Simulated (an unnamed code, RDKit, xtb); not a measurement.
# C5H11OP: which of the isomers drawn lies lowest?, part 2 of 2

A sample of isomers of C5H11OP is drawn. Aim: find which of them has the lowest free energy at 298.15 K, then its properties. The sample is small against all isomers, and the most stable one of this formula need not be in it.

xtb, the unnamed code and PySCF; isolated molecules.

## (9) Last filter: a higher level

Each finalist gets a single point at CCSD(T)/def2-SVP + MP2/def2-TZVPP - MP2/def2-SVP.

c045b, CCSD(T)/def2-SVP:

input.yaml reads:

```yaml
crystal:
  periodic: [false, false, false]
  atoms:
    - {symbol: C, position_ang: [-0.834363, 1.283312, -1.956458]}
    - {symbol: C, position_ang: [-0.854687, -0.049360, -1.826207]}
    - {symbol: C, position_ang: [-1.482930, -0.991654, -2.818536]}
    - {symbol: C, position_ang: [1.193762, -1.903616, -0.918183]}
    - {symbol: C, position_ang: [-1.320894, -1.725017, 0.504418]}
    - {symbol: O, position_ang: [0.527512, 0.374035, 0.562970]}
    - {symbol: P, position_ang: [-0.046334, -0.700356, -0.316253]}
    - {symbol: H, position_ang: [-1.287527, 1.781267, -2.820695]}
    - {symbol: H, position_ang: [-0.356665, 1.901162, -1.190529]}
    - {symbol: H, position_ang: [-2.281508, -1.595841, -2.355680]}
    - {symbol: H, position_ang: [-0.744588, -1.701319, -3.228634]}
    - {symbol: H, position_ang: [-1.924290, -0.439667, -3.662232]}
    - {symbol: H, position_ang: [1.681990, -2.364142, -0.046174]}
    - {symbol: H, position_ang: [0.748912, -2.690197, -1.545771]}
    - {symbol: H, position_ang: [1.953094, -1.356192, -1.495794]}
    - {symbol: H, position_ang: [-0.875275, -2.179252, 1.402117]}
    - {symbol: H, position_ang: [-2.144118, -1.066203, 0.817530]}
    - {symbol: H, position_ang: [-1.711584, -2.517718, -0.150839]}
basis:
  gaussian:
    orbitals: def2-SVP
correlation:
  method: ccsd_t
  frozen_orbitals: {O: 1, H: 0, P: 5, C: 1}
```

The run is started by

```console
$ dft run input.yaml --threads 4 --pin off --max-ram 7830MiB --events-out events.jsonl --progress --plain --runs-dir runs
```

Standard output, cut to the lines that bear on the results:

```text
Warning: RAYON_NUM_THREADS=4 ignored (pool sized by the plan → 4); use --threads N
Functional definition: HF
  name "HF"
[...]
1588 factors; integrals over basis functions are off by at most 1.4e-3 eV
[...]
mean field -16627.34335074 eV, -611.0435977215 hartree, gradient 1.0e-6 eV, S^2 0.000000; 0 other end points of the search recorded, 0 dependent functions left out
11 core orbitals not correlated: weight in the atoms' cores, before any rotation towards them, 1.000 or more for the frozen orbitals, at most 0.000 for the correlated occupied ones
reference -16627.34335074 eV, -611.0435977215 hartree; 21, 21 occupied and 125, 125 virtual orbitals, 1588 factors
second order -27.45968703 eV of doubles, -0.00000000 eV of singles
cycle   1  -28.48167946 eV  change    -1.0e0 eV  update   1.3e-1
[...]
cycle   9  -29.44619755 eV  change   -9.6e-6 eV  update   4.0e-5
perturbative correction -0.98204557 eV, -0.0360895091 hartree
Total energy: -16657.77159386 eV, -612.1618150311 hartree
```

It took 50 s on 4 threads of Arm Neoverse V1, shared host; peak memory 1.6 GiB.

## (10) c045b at MP2/def2-TZVPP

Changes to input.yaml since step 9:

```diff
@@ -1 +1,4 @@
+basis:
+  gaussian:
+    orbitals: def2-TZVPP
 crystal:
@@ -21,7 +24,4 @@
     - {symbol: H, position_ang: [-1.711584, -2.517718, -0.150839]}
-basis:
-  gaussian:
-    orbitals: def2-SVP
 correlation:
-  method: ccsd_t
+  method: mp2
   frozen_orbitals: {O: 1, H: 0, P: 5, C: 1}
```

The run is started by

```console
$ dft run input.yaml --threads 4 --pin off --max-ram 7830MiB --events-out events.jsonl --progress --plain --runs-dir runs
```

Standard output:

```text
Warning: RAYON_NUM_THREADS=4 ignored (pool sized by the plan → 4); use --threads N
[... 2 set-up lines as earlier in the session ...]
  exchange = exact_x
  correlation = 0
2234 factors; integrals over basis functions are off by at most 9.1e-4 eV
mean field evaluation 1: about -16632.1955 eV, gradient 5.4e1 eV
mean field evaluation 2: about -16632.6583 eV, gradient 5.4e1 eV
mean field evaluation 4: about -16639.4277 eV, gradient 7.8e0 eV
mean field evaluation 8: about -16639.6071 eV, gradient 6.1e-1 eV
mean field -16639.60822048 eV, -611.4943233710 hartree, gradient 2.9e-6 eV, S^2 0.000000; 0 other end points of the search recorded, 0 dependent functions left out
11 core orbitals not correlated: weight in the atoms' cores, before any rotation towards them, 1.000 or more for the frozen orbitals, at most 0.000 for the correlated occupied ones
reference -16639.60822048 eV, -611.4943233710 hartree; 21, 21 occupied and 350, 350 virtual orbitals, 2234 factors
second order -34.04016011 eV of doubles, -0.00000000 eV of singles
Total energy: -16673.64838059 eV, -612.7452761818 hartree
```

It took 14 s on 4 threads of Arm Neoverse V1, shared host; peak memory 1.5 GiB.

## (11) c882a at CCSD(T)/def2-SVP

input.yaml reads:

```yaml
crystal:
  periodic: [false, false, false]
  atoms:
    - symbol: C
      position_ang: [-1.942187, 0.329751, -1.209582]
    - symbol: C
      position_ang: [-0.889535, -0.733010, -0.948225]
    - symbol: C
      position_ang: [-0.049458, -0.670720, 0.361112]
    - symbol: C
      position_ang: [1.283839, -1.241370, -0.196224]
    - symbol: C
      position_ang: [1.225408, 0.926721, -2.180744]
    - symbol: O
      position_ang: [0.904547, -1.693343, -3.094426]
    - symbol: P
      position_ang: [0.706019, -0.806452, -1.904105]
    - symbol: H
      position_ang: [-2.382330, 0.215919, -2.212849]
    - symbol: H
      position_ang: [-2.763764, 0.263813, -0.477027]
    - symbol: H
      position_ang: [-1.518544, 1.344596, -1.139136]
    - symbol: H
      position_ang: [-1.323435, -1.742549, -1.052602]
    - symbol: H
      position_ang: [-0.476035, -1.237549, 1.202425]
    - symbol: H
      position_ang: [0.072392, 0.373086, 0.692290]
    - symbol: H
      position_ang: [1.337639, -2.337138, -0.109173]
    - symbol: H
      position_ang: [2.220466, -0.802085, 0.174591]
    - symbol: H
      position_ang: [2.282944, 0.921239, -2.483967]
    - symbol: H
      position_ang: [1.102540, 1.549565, -1.282962]
    - symbol: H
      position_ang: [0.630978, 1.347002, -3.005600]
basis:
  gaussian:
    orbitals: def2-SVP
correlation:
  method: ccsd_t
  frozen_orbitals: {O: 1, H: 0, P: 5, C: 1}
```

The run is started by

```console
$ dft run input.yaml --threads 4 --pin off --max-ram 7830MiB --events-out events.jsonl --progress --plain --runs-dir runs
```

Standard output, cut to the lines that bear on the results:

```text
Warning: RAYON_NUM_THREADS=4 ignored (pool sized by the plan → 4); use --threads N
[... 2 set-up lines as earlier in the session ...]
[...]
1590 factors; integrals over basis functions are off by at most 1.2e-3 eV
[...]
mean field -16627.16474651 eV, -611.0370341373 hartree, gradient 1.3e-6 eV, S^2 0.000000; 0 other end points of the search recorded, 0 dependent functions left out
11 core orbitals not correlated: weight in the atoms' cores, before any rotation towards them, 1.000 or more for the frozen orbitals, at most 0.000 for the correlated occupied ones
reference -16627.16474651 eV, -611.0370341373 hartree; 21, 21 occupied and 125, 125 virtual orbitals, 1590 factors
second order -27.72252155 eV of doubles, -0.00000000 eV of singles
cycle   1  -28.69566122 eV  change   -9.7e-1 eV  update   1.3e-1
[...]
cycle   9  -29.62726191 eV  change   -4.1e-6 eV  update   3.0e-5
perturbative correction -0.97689815 eV, -0.0359003450 hartree
Total energy: -16657.76890658 eV, -612.1617162754 hartree
```

Wall time 51 s (4 threads of Arm Neoverse V1, shared host); peak memory 1.6 GiB.

## (12) The ranking

Energies in kcal/mol from c045b; G adds the thermal terms to the CCSD(T)/def2-SVP + MP2/def2-TZVPP - MP2/def2-SVP energy. The columns left of the relaxed level are at the tight-binding geometries.

```csv
label,SMILES,spin,GFN2-xTB,HF/STO-3G,r2SCAN-D4/def2-SVP,B3LYP-D3(BJ)/def2-SVP,HF/def2-SVP,MP2/def2-SVP,CCSD(T)/def2-SVP + MP2/def2-TZVPP - MP2/def2-SVP,G,share at equilibrium,T1
c045b,C=C(C)P(C)(C)=O,singlet,0.0,0.0,0.0,0.0,0.0,0.0,0.0,0.0,86.6 %,0.012
c749a,C=CCP(C)(C)=O,singlet,2.4,1.4,1.6,1.6,0.9,2.0,1.1,1.1,13.3 %,0.012
c882a,C[C@@H]1CC[P@@]1(C)=O,singlet,-10.5,-27.0,-1.7,0.8,4.1,-1.9,0.3,4.2,0.1 %,0.012
c962a,CCP1(=O)CCC1,singlet,-8.3,-25.5,0.5,2.7,5.6,0.3,2.5,6.5,< 0.1 %,0.012
c518a,CP(C)(=O)C1CC1,singlet,-4.4,-5.5,1.3,5.2,4.6,1.5,5.2,7.1,< 0.1 %,0.012
```

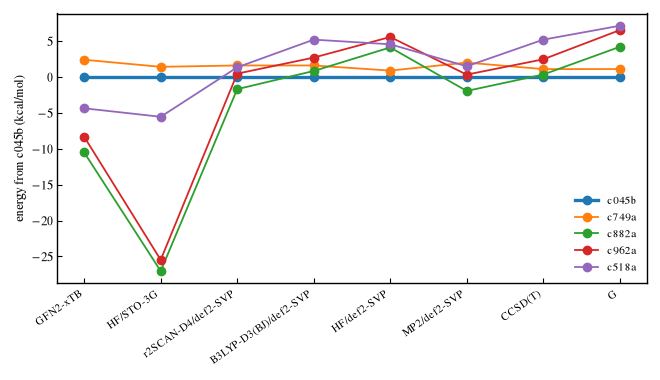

The finalists at each level, measured from c045b.

Lowest found: c045b, `C=C(C)P(C)(C)=O`, a singlet. Some bond lengths: C1–C2 1.339 Å, C2–C3 1.506 Å, C2–P7 1.832 Å, C4–P7 1.830 Å, C5–P7 1.830 Å, O6–P7 1.502 Å, C1–H8 1.096 Å, C1–H9 1.094 Å, C3–H10 1.103 Å, C3–H11 1.103 Å, C3–H12 1.101 Å, C4–H13 1.100 Å, C4–H14 1.100 Å, C4–H15 1.100 Å, C5–H16 1.100 Å, C5–H17 1.100 Å. Some angles: C1–C2–C3 124.4°, C1–C2–P7 115.3°, C3–C2–P7 120.3°, C2–P7–C4 105.2°, C2–P7–C5 105.1°, C2–P7–O6 113.4°, C4–P7–C5 104.6°, C4–P7–O6 113.8°, C5–P7–O6 113.8°, C2–C1–H8 121.5°.

```xyz
18

C    -0.8344    1.2833   -1.9565
C    -0.8547   -0.0494   -1.8262
C    -1.4829   -0.9917   -2.8185
C     1.1938   -1.9036   -0.9182
C    -1.3209   -1.7250    0.5044
O     0.5275    0.3740    0.5630
P    -0.0463   -0.7004   -0.3163
H    -1.2875    1.7813   -2.8207
H    -0.3567    1.9012   -1.1905
H    -2.2815   -1.5958   -2.3557
H    -0.7446   -1.7013   -3.2286
H    -1.9243   -0.4397   -3.6622
H     1.6820   -2.3641   -0.0462
H     0.7489   -2.6902   -1.5458
H     1.9531   -1.3562   -1.4958
H    -0.8753   -2.1793    1.4021
H    -2.1441   -1.0662    0.8175
H    -1.7116   -2.5177   -0.1508
```

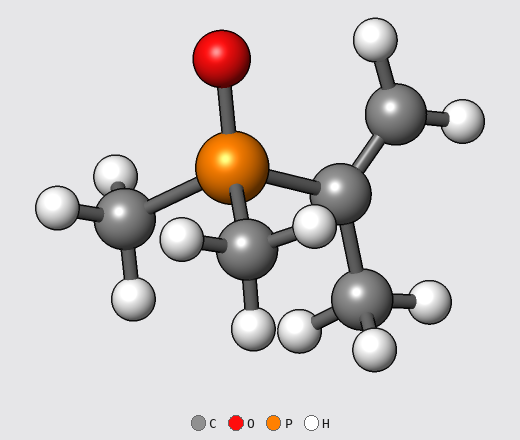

The lowest structure found, seen from a chosen angle (carbon grey, oxygen red, phosphorus orange, hydrogen white).

## (13) What came out

The summary covers parts 1 to 2.

```
                                 quantity                                                                     value
                   lowest structure found                                                  C=C(C)P(C)(C)=O, singlet
                            next finalist                          C=CCP(C)(C)=O, singlet, 1.1 kcal/mol higher in G
share at equilibrium, among the finalists                                                                    86.6 %
                                   funnel  45 starts, 43 minima at GFN2-xTB, 19 screening runs, 6 relaxed, 5 ranked
```

What this shows: `C=C(C)P(C)(C)=O` comes out lowest. Its margin of 1.1 kcal/mol is inside the likely error of CCSD(T)/def2-SVP + MP2/def2-TZVPP - MP2/def2-SVP with harmonic terms (about 1.5 kcal/mol), so the order of the first two is not settled. B3LYP-D3(BJ)/def2-SVP and HF/def2-SVP already put its bonding pattern lowest among the structures in one piece; GFN2-xTB, HF/STO-3G, r2SCAN-D4/def2-SVP and MP2/def2-SVP favour the singlet C[C@@H]1CC[P@@]1(C)=O. 14 minima inside the window were never screened. Lowest found is not proven lowest: the search is finite, and each finalist counts with one conformer. Only 14 drawn patterns were tried, so whole families of isomers are missing, and the result ranks this sample alone. The lowest isomer need not be the one that is made and kept in a bottle, which depends on barriers.
